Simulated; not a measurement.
**Tb⁺: atomic calculation**

System: Tb⁺ (Z = 65, 64 electrons) in the configuration [Xe] 4f7 6s1 6p2.
Method: scalar-relativistic Kohn-Sham, SCAN, spin-unpolarised, spherical densities, finite nucleus (the in-house radial solver).

Results in brief:

| quantity | value |
| --- | --- |
| outcome | converged |
| total energy | −11708.6587 hartree |
| kinetic energy | 12601.2980 hartree |
| electron–nucleus energy | −28547.9381 hartree |
| Hartree energy | 4493.6369 hartree |
| exchange–correlation energy | −255.655513 hartree |
| radius at density 0.001 e/bohr³ | 5.31 bohr |
| SCF iterations | 15 |
| hardware | 1 CPU thread, shared host |

Input file:
```
Z 65
configuration [Xe] 4f7 6s1 6p2
relativity scalar-relativistic
functional scan,scan
spin unpolarised
nucleus finite rms 5.06 fm
c 137.035999084
```

Energies in input and log are in hartree, lengths in bohr (the nuclear radius in fm).

Log:
```
1s      1   2.0000       -1909.35613026
2s      1   2.0000        -318.26171207
2p      1   6.0000        -282.76790873
3s      1   2.0000         -71.86057980
3p      1   6.0000         -60.83592928
3d      1  10.0000         -46.47893672
4s      1   2.0000         -15.26981097
4p      1   6.0000         -11.60879319
4d      1  10.0000          -6.57165612
4f      1   7.0000          -1.10199617
5s      1   2.0000          -2.58822252
5p      1   6.0000          -1.66056131
6s      1   1.0000          -0.48222762
6p      1   2.0000          -0.30833363
Etot -11708.658736023
Ekin 12601.297954166641
Encl -28547.938073582067
Eh 4493.636896173373
Exc -255.65551278094753
err 3.845049885902708e-06
it 15
```

Orbitals:

| orbital | occupation | energy (eV) | ⟨r⟩ (bohr) | outer maximum (bohr) |
| --- | --- | --- | --- | --- |
| 1s | 2 | −51956.2 | 0.02151 | 0.0136 |
| 2s | 2 | −8660.3 | 0.09145 | 0.0774 |
| 2p | 6 | −7694.5 | 0.08089 | 0.0628 |
| 3s | 2 | −1955.4 | 0.2390 | 0.219 |
| 3p | 6 | −1655.4 | 0.2379 | 0.216 |
| 3d | 10 | −1264.8 | 0.2167 | 0.177 |
| 4s | 2 | −415.513 | 0.5399 | 0.504 |
| 4p | 6 | −315.891 | 0.5711 | 0.526 |
| 4d | 10 | −178.824 | 0.6186 | 0.545 |
| 5s | 2 | −70.429 | 1.275 | 1.16 |
| 5p | 6 | −45.186 | 1.462 | 1.30 |
| 4f | 7 | −29.987 | 0.7864 | 0.544 |
| 6s | 1 | −13.122 | 3.274 | 2.93 |
| 6p | 2 | −8.390 | 3.965 | 3.57 |

Slater integrals of the outer shells (hartree):

| integral | value |
| --- | --- |
| F0(6p,6p) | 0.2270 |
| F2(6p,6p) | 0.1256 |
| F0(6p,6s) | 0.2464 |
| G1(6p,6s) | 0.1574 |
| F0(6p,4f) | 0.2973 |
| F2(6p,4f) | 0.0366 |
| G2(6p,4f) | 0.0093 |
| G4(6p,4f) | 0.0085 |
| F0(6p,5p) | 0.2848 |
| F2(6p,5p) | 0.0685 |
| G0(6p,5p) | 0.0126 |
| G2(6p,5p) | 0.0171 |
| F0(6s,6s) | 0.2748 |
| F0(6s,4f) | 0.3572 |
| G3(6s,4f) | 0.0130 |
| F0(6s,5p) | 0.3384 |
| G1(6s,5p) | 0.0264 |
| F0(4f,4f) | 1.1769 |
| F2(4f,4f) | 0.5611 |
| F4(4f,4f) | 0.3524 |

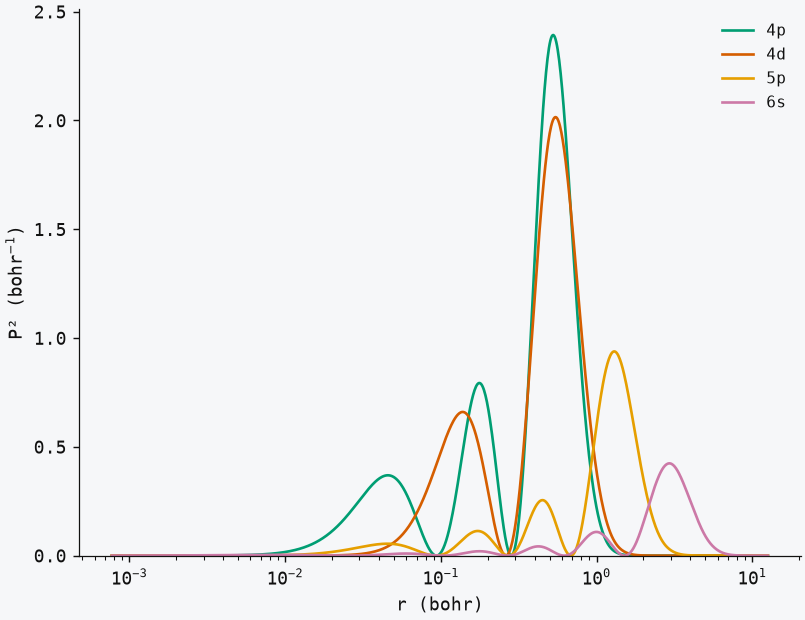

**Figure 1.** The radial probability densities P² of 6s, 5p, 4p and 4d. 4p: outer maximum at 0.526 bohr, ⟨r⟩ = 0.571 bohr, 2 nodes, eigenvalue −315.9 eV; 4d: outer maximum at 0.545 bohr, ⟨r⟩ = 0.619 bohr, 1 node, eigenvalue −178.8 eV; 5p: outer maximum at 1.30 bohr, ⟨r⟩ = 1.46 bohr, 3 nodes, eigenvalue −45.2 eV; 6s: outer maximum at 2.93 bohr, ⟨r⟩ = 3.27 bohr, 5 nodes, eigenvalue −13.1 eV.

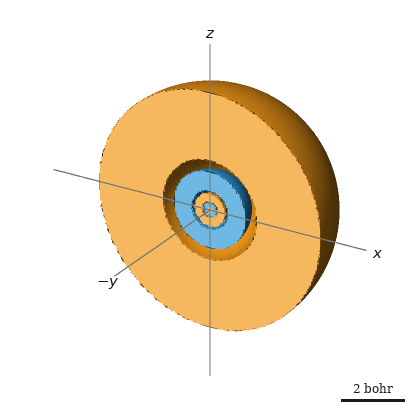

**Figure 2.** One occupied orbital is shown. The surface of constant |ψ| that holds about 80 % of the electron is drawn, orange where ψ is positive and blue where it is negative, with the half in front of the xz plane cut away and the cut face painted. The radial function comes from the spherical calculation and is multiplied by a real spherical harmonic; the overall sign is chosen so that the largest lobe of P(r) is positive; at the scalar-relativistic level it is the large component. It is 6s. It has no angular node and 5 radial nodes, at r = 0.0261, 0.103, 0.268, 0.620 and 1.51 bohr; only the outer 2 can be made out at this scale. The outermost maximum of P² lies at 2.93 bohr, ⟨r⟩ = 3.27 bohr, 90 % of the charge lies within 4.70 bohr, and the eigenvalue is −13.1 eV, with 1 electron in the shell.

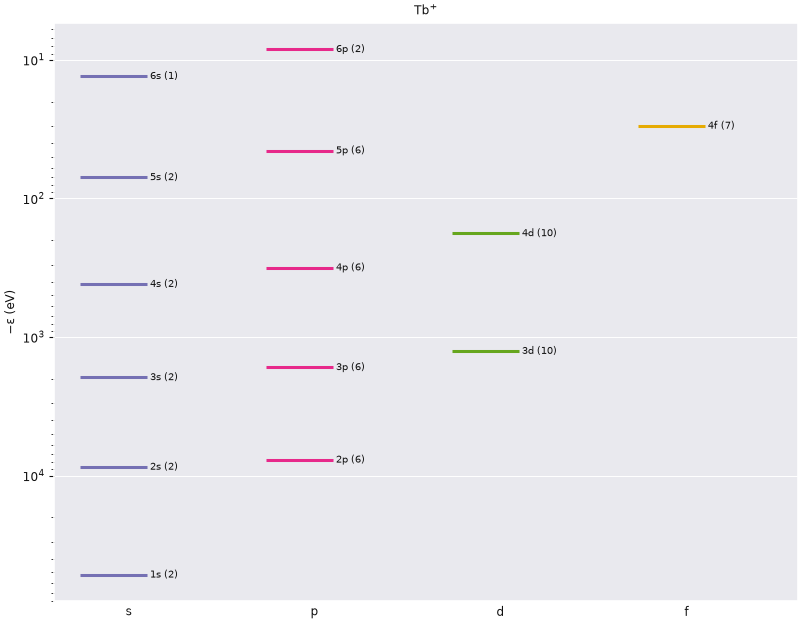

**Figure 3.** All occupied levels, on a logarithmic scale of binding energy, are drawn (occupations in brackets). The highest occupied level is 6p at −8.39 eV. The highest 3 occupied levels, from the top down, are 6p (−8.39 eV), 6s (−13.1 eV), 4f (−30.0 eV).

The run behind this took 0.15 s of wall time on one thread (processor not recorded).
